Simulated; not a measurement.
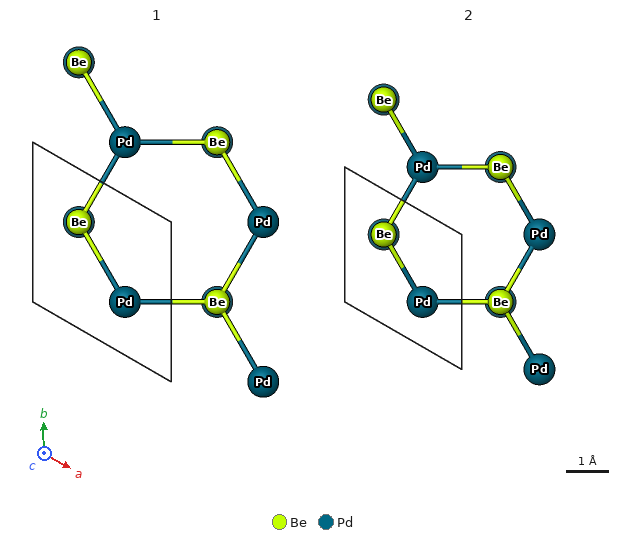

Two geometries of solid BePd (built on the wurtzite_186 type) (coarse preliminary run), drawn at one scale. One is the start of a relaxation, the other its converged end. The picture is a ball-and-stick view of the cell of the calculation, repeated 2 × 2 × 1 with one cell outlined, seen along the c axis.

All numbers below come from DFT r2SCAN, scalar-relativistic, plane waves, PAW. (plane-wave cutoff 500 eV; k-point mesh 6 × 6 × 4; occupations gaussian; smearing width 0.1 eV; no spin polarisation; cell and atoms relaxed; force threshold 0.04 eV/Å; at most 70 steps)

> Which geometry has the lower energy?

Structure 1 is the relaxed one. Case: wurtzite type (P6_3mc, No. 186). After 6 accepted moves (7 points after the start) the energy has fallen by 2.829 eV per cell of the calculation. Largest force component: 0.002 eV/Å at the start, 0.0069 eV/Å at the end. Pressure: 41.91 GPa at the start and 0.18 GPa at the end. At 1 point the geometry stayed and the basis and grid were re-selected for the new cell (energy shift of 14.7 meV per cell of the calculation at most each time). The largest moves relative to the cell, 0.26 Å, are those of Be and Pd atoms. By element the largest moves are Pd 0.26 Å, Be 0.26 Å. The volume changes by +21.8 %, with a = b 3.230 → 3.825 Å (+18.4 %), c 5.173 → 4.492 Å (−13.2 %). Some distances before and after: Be–Pd 3.196 → 2.247 Å, Be–Pd 1.976 → 2.245 Å, Be–Pd 1.962 → 2.208 Å. New bonds form: Be–Pd (3.20 → 2.25 Å). Bond angles that change, for instance: Pd–Be–Pd 108.1° → 90.0°, Be–Pd–Be 108.1° → 90.0°, Pd–Be–Pd 110.8° → 120.0°. The space group (tolerance 0.01 Å) goes from P6_3mc (No. 186) to P6_3/mmc (No. 194).

The r2SCAN cell relaxation behind this (4 atoms in its input) took 70 s of wall time on one thread of Arm Neoverse V1, with a peak memory of 0.47 GiB. Launch command: `dft run input.yaml --threads 1 --pin off --max-ram 2560MiB --backend cpu --events-out ev --progress --plain --runs-dir out`. The host was shared, so the time is rough. The program was a development build.
